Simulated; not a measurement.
**Run report: EuCuO$_{2}$, single-point calculation (part 1 of 4)**

The run: single-point calculation of EuCuO$_{2}$ (R-3m, 8 atoms in the cell). Method and program: DFT PBEsol+U, non-collinear, scalar-relativistic, plane waves, PAW, Ueff = 2 eV on Eu atom 2 f; Ueff = 2 eV on Eu atom 6 f.

The structure was built on a prototype by a generator; it need not be a known phase. It belongs to a series of runs on one base structure; here: canted directions held. Figures and captions count atoms from 1; the log counts them from 0 in places.

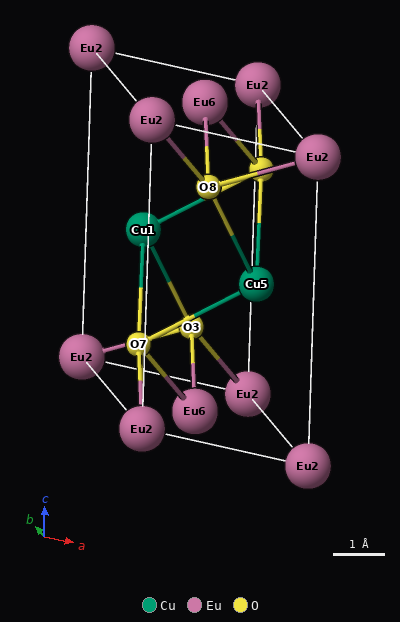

Fig. 1: The structure as given in the input (ball-and-stick view of the reduced cell, seen slightly off an axis; atoms are numbered from 1 in the order of the input). An atom can appear more than once, as a periodic image. Near neighbours in the periodic cell (some may lie outside the picture): Cu has 6 O at 2.74 Å; Eu has 6 O at 2.36 Å; O has 3 Cu at 2.74 Å and 3 Eu at 2.36 Å.

## Summary

| quantity | value |
| --- | --- |
| outcome | converged |
| space group (tolerance 0.01 Å) | R-3m (166) |
| electrons treated | 96 |
| free energy | −32749.7222 eV |
| Fermi energy | 8.927 eV |
| gap on the k-point mesh | none (metallic) |
| net moment of the cell | 11.59 μB |
| integrated absolute moment | 13.15 μB |
| pressure | −10.16 GPa |
| largest force (length of the vector) | 0.051 eV/Å |
| hardware | 8 threads of AMD EPYC (Zen 5), 32 GiB of memory available, shared host |
| wall time | 41 s (CPU time 5.2 min) |
| peak memory | 2.6 GiB |

Notes on the run: the SCF threshold is looser than advised for the printed stress. DFT+U on an f shell has many self-consistent states, and spin–orbit coupling is left out here.

## The input
```yaml
crystal:
  lattice:
    - [1.72837404, 0.99787722, 6.27465731]
    - [-1.72837404, 0.99787722, 6.27465731]
    - [0.0, -3.99150888, 12.54931462]
  atoms:
    - { symbol: Cu, position: [0.5, 0.5, 0.25] }
    - { symbol: Eu, position: [0.0, 0.0, 0.0], spin: 6.0, spin_axis: [0.0, 0.0, 1.0] }
    - { symbol: O, position: [0.2667, 0.2667, 0.13335] }
    - { symbol: O, position: [0.7333, 0.7333, 0.36665] }
    - { symbol: Cu, position: [0.5, 0.5, 0.75] }
    - { symbol: Eu, position: [0.0, 0.0, 0.5], spin: 6.0, spin_axis: [0.5, 0.0, 0.866025] }
    - { symbol: O, position: [0.2667, 0.2667, 0.63335] }
    - { symbol: O, position: [0.7333, 0.7333, 0.86665] }
basis:
  ecutwfc: 420
  ecutrho_ratio: 4
kpoints:
  mp_grid: { grid: [6, 6, 3] }
hamiltonian:
  xc: pbesol
  hubbard:
    sites:
      - { site: 1, l: f, u_eff: 2.0, starting_ns: [{ occupation_matrix: s1 }] }
      - { site: 5, l: f, u_eff: 2.0, starting_ns: [{ occupation_matrix: s5 }] }
    occupation_matrices:
      s1:
        spinor_matrix:
          - [[0.47417, 0.0], [0.0, 0.0], [0.0, 0.0], [0.0, 0.0], [0.0, 0.0], [0.0, 0.0], [-0.47454, 0.0], [0.0, 0.0], [0.0, 0.0], [0.0, 0.0], [0.0, 0.0], [0.0, 0.0], [0.0, 0.0], [0.0, 0.0]]
          - [[0.0, 0.0], [0.97, 0.0], [0.0, 0.0], [0.0, 0.0], [0.0, 0.0], [0.0, 0.0], [0.0, 0.0], [0.0, 0.0], [0.0, 0.0], [0.0, 0.0], [0.0, 0.0], [0.0, 0.0], [0.0, 0.0], [0.0, 0.0]]
          - [[0.0, 0.0], [0.0, 0.0], [0.97, 0.0], [0.0, 0.0], [0.0, 0.0], [0.0, 0.0], [0.0, 0.0], [0.0, 0.0], [0.0, 0.0], [0.0, 0.0], [0.0, 0.0], [0.0, 0.0], [0.0, 0.0], [0.0, 0.0]]
          - [[0.0, 0.0], [0.0, 0.0], [0.0, 0.0], [0.97, 0.0], [0.0, 0.0], [0.0, 0.0], [0.0, 0.0], [0.0, 0.0], [0.0, 0.0], [0.0, 0.0], [0.0, 0.0], [0.0, 0.0], [0.0, 0.0], [0.0, 0.0]]
          - [[0.0, 0.0], [0.0, 0.0], [0.0, 0.0], [0.0, 0.0], [0.97, 0.0], [0.0, 0.0], [0.0, 0.0], [0.0, 0.0], [0.0, 0.0], [0.0, 0.0], [0.0, 0.0], [0.0, 0.0], [0.0, 0.0], [0.0, 0.0]]
          - [[0.0, 0.0], [0.0, 0.0], [0.0, 0.0], [0.0, 0.0], [0.0, 0.0], [0.97, 0.0], [0.0, 0.0], [0.0, 0.0], [0.0, 0.0], [0.0, 0.0], [0.0, 0.0], [0.0, 0.0], [0.0, 0.0], [0.0, 0.0]]
          - [[-0.47454, 0.0], [0.0, 0.0], [0.0, 0.0], [0.0, 0.0], [0.0, 0.0], [0.0, 0.0], [0.51583, 0.0], [0.0, 0.0], [0.0, 0.0], [0.0, 0.0], [0.0, 0.0], [0.0, 0.0], [0.0, 0.0], [0.0, 0.0]]
          - [[0.0, 0.0], [0.0, 0.0], [0.0, 0.0], [0.0, 0.0], [0.0, 0.0], [0.0, 0.0], [0.0, 0.0], [0.02, 0.0], [0.0, 0.0], [0.0, 0.0], [0.0, 0.0], [0.0, 0.0], [0.0, 0.0], [0.0, 0.0]]
          - [[0.0, 0.0], [0.0, 0.0], [0.0, 0.0], [0.0, 0.0], [0.0, 0.0], [0.0, 0.0], [0.0, 0.0], [0.0, 0.0], [0.02, 0.0], [0.0, 0.0], [0.0, 0.0], [0.0, 0.0], [0.0, 0.0], [0.0, 0.0]]
          - [[0.0, 0.0], [0.0, 0.0], [0.0, 0.0], [0.0, 0.0], [0.0, 0.0], [0.0, 0.0], [0.0, 0.0], [0.0, 0.0], [0.0, 0.0], [0.02, 0.0], [0.0, 0.0], [0.0, 0.0], [0.0, 0.0], [0.0, 0.0]]
          - [[0.0, 0.0], [0.0, 0.0], [0.0, 0.0], [0.0, 0.0], [0.0, 0.0], [0.0, 0.0], [0.0, 0.0], [0.0, 0.0], [0.0, 0.0], [0.0, 0.0], [0.02, 0.0], [0.0, 0.0], [0.0, 0.0], [0.0, 0.0]]
          - [[0.0, 0.0], [0.0, 0.0], [0.0, 0.0], [0.0, 0.0], [0.0, 0.0], [0.0, 0.0], [0.0, 0.0], [0.0, 0.0], [0.0, 0.0], [0.0, 0.0], [0.0, 0.0], [0.02, 0.0], [0.0, 0.0], [0.0, 0.0]]
          - [[0.0, 0.0], [0.0, 0.0], [0.0, 0.0], [0.0, 0.0], [0.0, 0.0], [0.0, 0.0], [0.0, 0.0], [0.0, 0.0], [0.0, 0.0], [0.0, 0.0], [0.0, 0.0], [0.0, 0.0], [0.02, 0.0], [0.0, 0.0]]
          - [[0.0, 0.0], [0.0, 0.0], [0.0, 0.0], [0.0, 0.0], [0.0, 0.0], [0.0, 0.0], [0.0, 0.0], [0.0, 0.0], [0.0, 0.0], [0.0, 0.0], [0.0, 0.0], [0.0, 0.0], [0.0, 0.0], [0.02, 0.0]]
      s5:
        spinor_matrix:
          - [[0.44374, 0.0], [0.0, 0.0], [0.0, 0.0], [0.0, 0.0], [0.0, 0.0], [0.0, 0.0], [-0.44275, 0.0], [0.11354, 0.0], [0.0, 0.0], [0.0, 0.0], [0.0, 0.0], [0.0, 0.0], [0.0, 0.0], [-0.11864, 0.0]]
          - [[0.0, 0.0], [0.90636, 0.0], [0.0, 0.0], [0.0, 0.0], [0.0, 0.0], [0.0, 0.0], [0.0, 0.0], [0.0, 0.0], [0.2375, 0.0], [0.0, 0.0], [0.0, 0.0], [0.0, 0.0], [0.0, 0.0], [0.0, 0.0]]
          - [[0.0, 0.0], [0.0, 0.0], [0.90636, 0.0], [0.0, 0.0], [0.0, 0.0], [0.0, 0.0], [0.0, 0.0], [0.0, 0.0], [0.0, 0.0], [0.2375, 0.0], [0.0, 0.0], [0.0, 0.0], [0.0, 0.0], [0.0, 0.0]]
          - [[0.0, 0.0], [0.0, 0.0], [0.0, 0.0], [0.90636, 0.0], [0.0, 0.0], [0.0, 0.0], [0.0, 0.0], [0.0, 0.0], [0.0, 0.0], [0.0, 0.0], [0.2375, 0.0], [0.0, 0.0], [0.0, 0.0], [0.0, 0.0]]
          - [[0.0, 0.0], [0.0, 0.0], [0.0, 0.0], [0.0, 0.0], [0.90636, 0.0], [0.0, 0.0], [0.0, 0.0], [0.0, 0.0], [0.0, 0.0], [0.0, 0.0], [0.0, 0.0], [0.2375, 0.0], [0.0, 0.0], [0.0, 0.0]]
          - [[0.0, 0.0], [0.0, 0.0], [0.0, 0.0], [0.0, 0.0], [0.0, 0.0], [0.90636, 0.0], [0.0, 0.0], [0.0, 0.0], [0.0, 0.0], [0.0, 0.0], [0.0, 0.0], [0.0, 0.0], [0.2375, 0.0], [0.0, 0.0]]
          - [[-0.44275, 0.0], [0.0, 0.0], [0.0, 0.0], [0.0, 0.0], [0.0, 0.0], [0.0, 0.0], [0.48262, 0.0], [-0.11864, 0.0], [0.0, 0.0], [0.0, 0.0], [0.0, 0.0], [0.0, 0.0], [0.0, 0.0], [0.12396, 0.0]]
          - [[0.11354, 0.0], [0.0, 0.0], [0.0, 0.0], [0.0, 0.0], [0.0, 0.0], [0.0, 0.0], [-0.11864, 0.0], [0.05042, 0.0], [0.0, 0.0], [0.0, 0.0], [0.0, 0.0], [0.0, 0.0], [0.0, 0.0], [-0.03179, 0.0]]
          - [[0.0, 0.0], [0.2375, 0.0], [0.0, 0.0], [0.0, 0.0], [0.0, 0.0], [0.0, 0.0], [0.0, 0.0], [0.0, 0.0], [0.08364, 0.0], [0.0, 0.0], [0.0, 0.0], [0.0, 0.0], [0.0, 0.0], [0.0, 0.0]]
          - [[0.0, 0.0], [0.0, 0.0], [0.2375, 0.0], [0.0, 0.0], [0.0, 0.0], [0.0, 0.0], [0.0, 0.0], [0.0, 0.0], [0.0, 0.0], [0.08364, 0.0], [0.0, 0.0], [0.0, 0.0], [0.0, 0.0], [0.0, 0.0]]
          - [[0.0, 0.0], [0.0, 0.0], [0.0, 0.0], [0.2375, 0.0], [0.0, 0.0], [0.0, 0.0], [0.0, 0.0], [0.0, 0.0], [0.0, 0.0], [0.0, 0.0], [0.08364, 0.0], [0.0, 0.0], [0.0, 0.0], [0.0, 0.0]]
          - [[0.0, 0.0], [0.0, 0.0], [0.0, 0.0], [0.0, 0.0], [0.2375, 0.0], [0.0, 0.0], [0.0, 0.0], [0.0, 0.0], [0.0, 0.0], [0.0, 0.0], [0.0, 0.0], [0.08364, 0.0], [0.0, 0.0], [0.0, 0.0]]
          - [[0.0, 0.0], [0.0, 0.0], [0.0, 0.0], [0.0, 0.0], [0.0, 0.0], [0.2375, 0.0], [0.0, 0.0], [0.0, 0.0], [0.0, 0.0], [0.0, 0.0], [0.0, 0.0], [0.0, 0.0], [0.08364, 0.0], [0.0, 0.0]]
          - [[-0.11864, 0.0], [0.0, 0.0], [0.0, 0.0], [0.0, 0.0], [0.0, 0.0], [0.0, 0.0], [0.12396, 0.0], [-0.03179, 0.0], [0.0, 0.0], [0.0, 0.0], [0.0, 0.0], [0.0, 0.0], [0.0, 0.0], [0.05321, 0.0]]
    ns_hold: { iters: 8 }
scf:
  occupations: { method: gaussian, width: 0.05 }
  lower_state_search: "off"
  max_iter: 150
output:
  forces: true
  stress: true
  eigenvalues: true
  populations: true
  hubbard: { sites: [{ site: 1, l: f }, { site: 5, l: f }] }
  write_density: true
  write_potential: true
  elf: true
  volumetric_format: npy
magnetization:
  noncollinear: true
  spin_orbit: false
  spin_locking: { lock_directions: true }
```

Command:
```bash
dft run input.yaml --threads 8 --pin off --max-ram 12288MiB --backend cpu --events-out ev --progress --plain --runs-dir out
```

## Output
```
Warning: output.stress: scf.convergence.dr2_threshold = 1e-7 eV (the SCF's general default) is looser than the 8e-10 eV advised for a printed stress (1e-10 eV for each atom of the cell: 8). What an SCF threshold leaves in a stress goes as its square root, and in the free energy as the threshold itself, and one threshold admits the most on a small cell: of the crystals measured, under no hybrid functional and no lock of the moments, on runs that ended without the residual-converged pass, on stresses that held no estimate of that error, the worst erred by over 100 MPa in a component at 1e-7 eV an atom and by under 5 at 1e-10. Set scf.convergence.dr2_threshold to 8e-10 eV or tighter. The threshold is an SCF's pass mark: one that does not reach it within its budget of iterations ends unconverged, or closes short of it on a stop that the run arms, and scf.convergence.dr2_threshold's page says what that costs each kind of run
Warning: output.stress: the lock of the moments that magnetization.spin_locking holds to the close lets an SCF meet its threshold on dr2 anywhere within the lock's freeze window, and the stress can move with the moments there: no threshold on dr2 bounds that. The window is the square root of the freeze energy over magnetization.spin_locking.lambda. Set magnetization.spin_locking.freeze_energy_tol to 1e-7 of magnetization.spin_locking.lambda or tighter (1e-7 eV at magnetization.spin_locking.lambda's default), and hold the SCF's own gates tight with it: the threshold on dr2 and, on a non-collinear run, whose gate on the magnetisation can be let go, scf.convergence.magnetization_residual_energy_tol, under 2e-7 eV over the cell's volume in cubic angstroms (a run under these bars is not thereby shown to hold its stress)
basis.fft_grid_basis auto: the FFT boxes are laid along the combinations [[1, -1, 0], [0, 1, 0], [-1, -1, 1]] of the cell's own vectors, 3.457, 6.584 and 5.987 Å long. The dense box has 24×45×45 points. Along the cell's own vectors, as sized, it would have 45×45×90, 3.75 times as many. basis.fft_grid_basis: typed keeps the cell's own vectors: state it where this run's energies or levels are differenced outside the engine with another run's, or held beside a run that keeps those vectors. Those combinations have planes normal to reciprocal vector 3, as the cell's own vectors have. Each planar average written beside output.write_density, output.write_potential has a row for each plane of the box: 45. The volumetric files lie along those combinations, not along the cell's own vectors: a cube or XSF file states them, and fields.json those of NumPy files.
Cu: projections on atomic orbitals take those of the free atom [Ne] 3s2 3p6 3d10 4s1, of charge +0.00 (hamiltonian.pseudopotentials.projection_atoms); the dataset's partial waves leave at most 2.0e-6 of an orbital's norm unspanned inside its sphere
Eu: projections on atomic orbitals take those of the free atom [Kr 4d10] 4f7 5s2 5p6 5d0 6s2, of charge +0.00 (hamiltonian.pseudopotentials.projection_atoms); the dataset's partial waves leave at most 1.0e-3 of an orbital's norm unspanned inside its sphere
O: projections on atomic orbitals take those of the free atom [He] 2s2 2p4, of charge +0.00 (hamiltonian.pseudopotentials.projection_atoms); the dataset's partial waves leave at most 1.9e-8 of an orbital's norm unspanned inside its sphere
band count auto-derived: 122, from the close of a first SCF at 116 (N_el = 96.0; filled up to band 96; 116 by the electrons, moments and atoms)
Engine: dft, x86_64-unknown-linux-gnu
Pseudopotentials: kind: paw
Pseudopotential: Cu, paw, valence charge 19, recommended cutoff 420 eV (normal), Cu.paw
Pseudopotential: Eu, paw, valence charge 17, recommended cutoff 420 eV (normal), Eu.paw
Pseudopotential: O, paw, valence charge 6, recommended cutoff 420 eV (normal), O.paw
Functional definition: PBEsol
  exchange = pbesol_x
  correlation = pbesol_c
Crystal: 8 atoms, lattice volume = 129.863 Å³
Basis set: ecut = 420 eV, 2509 PW (Γ), FFT grids on a1−a2, a2, −a1−a2+a3, exchange–correlation on 48×90×90 points (8 copies of the dense FFT grid, shifted against one another)
Bands: 116, of which v1, the nominal top of the filled ones, is band 96 counted from 1 (95 counted from 0)
Symmetry: 2 space group operations
Magnetic group: BNS 2.4 (UNI 4), of the structure as read, at distance tolerance 5.1e-5 Å
k-points: 56 of 108
Non-local potential: Cu, projectors of the file, l = 0: 3, l = 1: 2, l = 2: 3, l = 3: 1
Non-local potential: Eu, projectors of the file, l = 0: 3, l = 1: 2, l = 2: 2, l = 3: 3
Non-local potential: O, projectors of the file, l = 0: 2, l = 1: 2, l = 2: 1
PAW form: soft (Blöchl's): semilocal exchange-correlation on the pseudo side does not see the compensation charge
PAW frozen core: Cu, regenerated for the run's functional, and the local potential with it (the file was generated under x = pbe(κ = 0.804, μ = 0.2195149727645171), c = pbe(β = 0.06672455060314922))
PAW frozen core: Eu, regenerated for the run's functional, and the local potential with it (the file was generated under x = pbe(κ = 0.804, μ = 0.2195149727645171), c = pbe(β = 0.06672455060314922))
PAW frozen core: O, regenerated for the run's functional, and the local potential with it (the file was generated under x = pbe(κ = 0.804, μ = 0.2195149727645171), c = pbe(β = 0.06672455060314922))
PAW one-centre angular grid: Cu, 590 points (default); XC on 64 Gauss nodes
PAW one-centre angular grid: Eu, 590 points (default); XC on 64 Gauss nodes
PAW one-centre angular grid: O, 110 points (default); XC on 64 Gauss nodes
Initial density: superposition of atomic densities (chi_scale 0.1, normalization cell, long waves kept whole (reshape's long-wave potential 1.19 eV rms))
Starting moments: Σ|m| = 12 μB on 2 of 8 sites
Initial wavefunctions: pseudopotential atomic-orbital guess
Functional: x = pbesol(κ = 0.804, μ = 0.12345679012345678), c = pbesol(β = 0.046)
```
